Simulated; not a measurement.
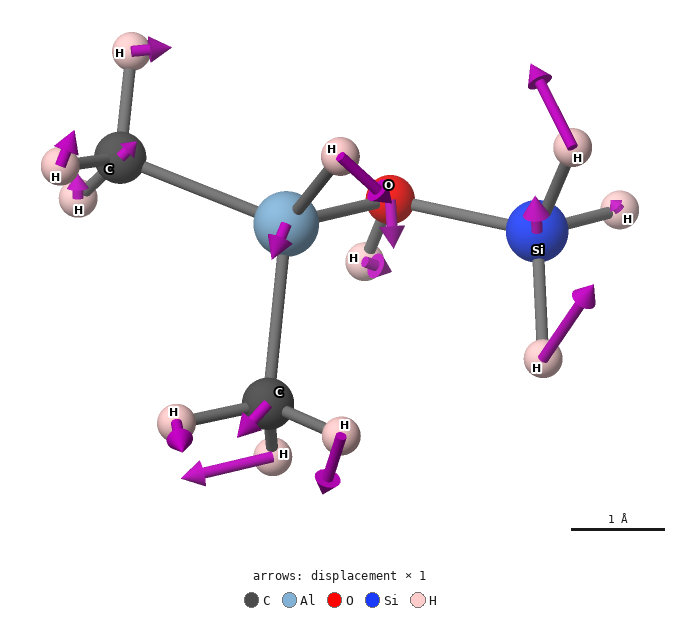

This is a relaxation of C₂H₁₁AlOSi (coarse preliminary run). The starting structure is drawn; purple arrows show the displacements, at their true length. The two geometries are superimposed by the best rigid fit.

A ball-and-stick model, seen at a tilt.

The start comes from a force field.

Method: RKS PBE-D4/def2-SVP.

The input:
```yaml
crystal:
  periodic: [false, false, false]
  atoms:
    - {symbol: C, position_ang: [-1.365300, 0.683700, 1.835600]}
    - {symbol: Al, position_ang: [-0.010000, 0.383900, 0.459200]}
    - {symbol: C, position_ang: [0.885700, -1.322200, 0.885600]}
    - {symbol: O, position_ang: [-0.720300, 0.284900, -1.203800]}
    - {symbol: Si, position_ang: [0.484400, 0.339400, -2.367800]}
    - {symbol: H, position_ang: [-2.132700, -0.100500, 1.828600]}
    - {symbol: H, position_ang: [-0.916400, 0.824600, 2.827800]}
    - {symbol: H, position_ang: [-1.909300, 1.685400, 1.568300]}
    - {symbol: H, position_ang: [1.050700, 1.605500, 0.539500]}
    - {symbol: H, position_ang: [0.388900, -2.165800, 0.436800]}
    - {symbol: H, position_ang: [1.953300, -1.282300, 0.550800]}
    - {symbol: H, position_ang: [0.939200, -1.463100, 2.015700]}
    - {symbol: H, position_ang: [-1.180500, -0.628400, -1.273700]}
    - {symbol: H, position_ang: [1.390000, -0.763700, -2.140000]}
    - {symbol: H, position_ang: [1.198100, 1.611800, -2.233900]}
    - {symbol: H, position_ang: [-0.078800, 0.284200, -3.684500]}
basis:
  gaussian: {orbitals: def2-SVP}
hamiltonian: {xc: pbe, dispersion: d4}
relax: {f_tol: 0.03, max_steps: 200}
```

Run as
```bash
dft run in.yaml --threads 4 --pin off --events-out ev --progress --plain --max-ram 11315MiB
```

What did the optimiser do to the structure, and how much energy did it gain?

The energy falls by 1.232 eV in 20 accepted moves (21 points after the start). Largest force component: 4.2 eV/Å at the start, 0.022 eV/Å at the end. The line search rejected the trial step at point 15 of the run, counted from 0. The largest move after the best rigid fit is that of H14, 1.22 Å. Largest moves by element: H 1.22 Å, O 0.53 Å, C 0.50 Å, Si 0.44 Å, Al 0.42 Å. Near-neighbour distances that change, for instance: Al2–O4 1.811 → 1.977 Å, Si5–H16 1.433 → 1.517 Å, O4–Si5 1.676 → 1.759 Å, C1–H8 1.171 → 1.111 Å. Bond angles that change, for instance: O4–Al2–H9 110.1° → 80.4°, Al2–O4–H13 106.7° → 134.0°, C1–Al2–C3 107.2° → 121.2°. Cost: 39 s on 4 threads of Arm Neoverse V2, with other jobs on the host.
